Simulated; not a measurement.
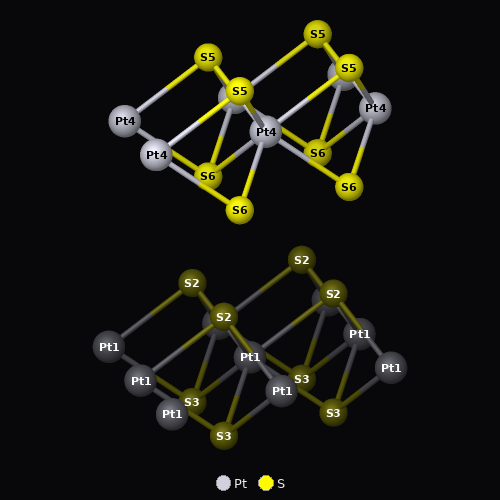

The system is a bilayer of two PtS₂ sheets of the 1H type (6 atoms in the cell); the picture shows the reference structure; the lower layer is drawn fainter. 
- The upper layer of a bilayer is slid along a line and lifted, both layers rigid.
- The first coordinate is: slide of the upper layer along the first surface vector, from S6 above S2; the second: distance between the facing planes of atoms.
- The grid has 6 × 6 points; 24 points were computed and 12 follow by symmetry.
- Points are written as (first, second).
- All energies are given in mJ/m² relative to the lowest grid point.
- Method: DFT PBE+D3(BJ), scalar-relativistic, plane waves, PAW. Settings: cutoff 420 eV, k-mesh 12×12×1, gaussian smearing 0.1 eV, no spin polarisation.

Its coordinates:

```xyz
6
Lattice="3.4285 0.0000 0.0000 -1.7142 2.9691 0.0000 0.0000 0.0000 23.1690" Properties=species:S:1:pos:R:3 pbc="T T T"
Pt    0.0000    0.0000    5.9173
S     0.0000    1.9794    7.3345
S     0.0000    1.9794    4.5000
Pt    1.7142    0.0000   11.6918
S     1.7142    1.9794   13.1090
S     1.7142    1.9794   10.2745
```

Range: slide of the upper layer along the first surface vector from 0.00 to 2.86 Å; distance between the facing planes of atoms from 2.94 to 4.74 Å.

What will the energy surface look like?

Answer. The lowest grid point is at (1.71 Å, 2.94 Å). It lies at the edge of the scanned range, so the true minimum may lie outside. The highest grid point, (1.71 Å, 4.74 Å), lies 471 mJ/m² above the lowest.

| second ↓, first → | 0.00 | 0.57 | 1.14 | 1.71 | 2.29 | 2.86 |
| --- | --- | --- | --- | --- | --- | --- |
| 4.74 | 470 | 470 | 470 | 471 | 470 | 470 |
| 4.14 | 387 | 387 | 387 | 387 | 387 | 387 |
| 3.74 | 304 | 303 | 300 | 299 | 300 | 303 |
| 3.46 | 229 | 225 | 218 | 215 | 218 | 225 |
| 3.21 | 156 | 145 | 127 | 119 | 127 | 145 |
| 2.94 | 108 | 76 | 22 | 0 | 22 | 76 |

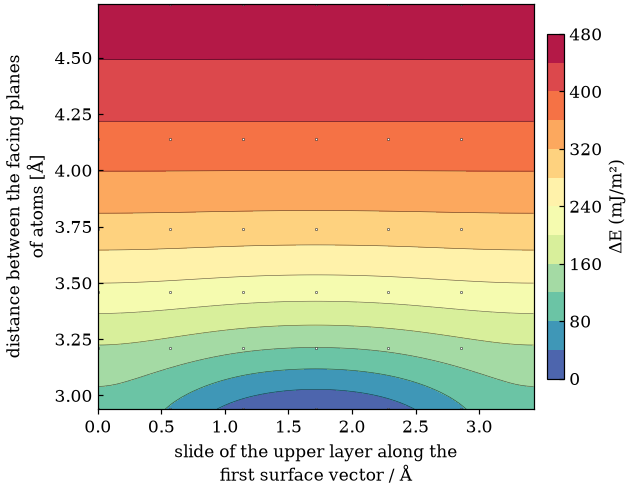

Drawn: filled contours, dots at the grid points. Between grid points the surface is interpolated.

Each point was launched as `dft run input.yaml --threads 1 --pin off --max-ram 3072MiB --backend cpu --events-out ev --progress --plain --runs-dir out`. Time for the 24 points that were run: 16 min on 1 thread of Arm Neoverse V1, with other jobs on the host.

PAW datasets: the set soft_1.
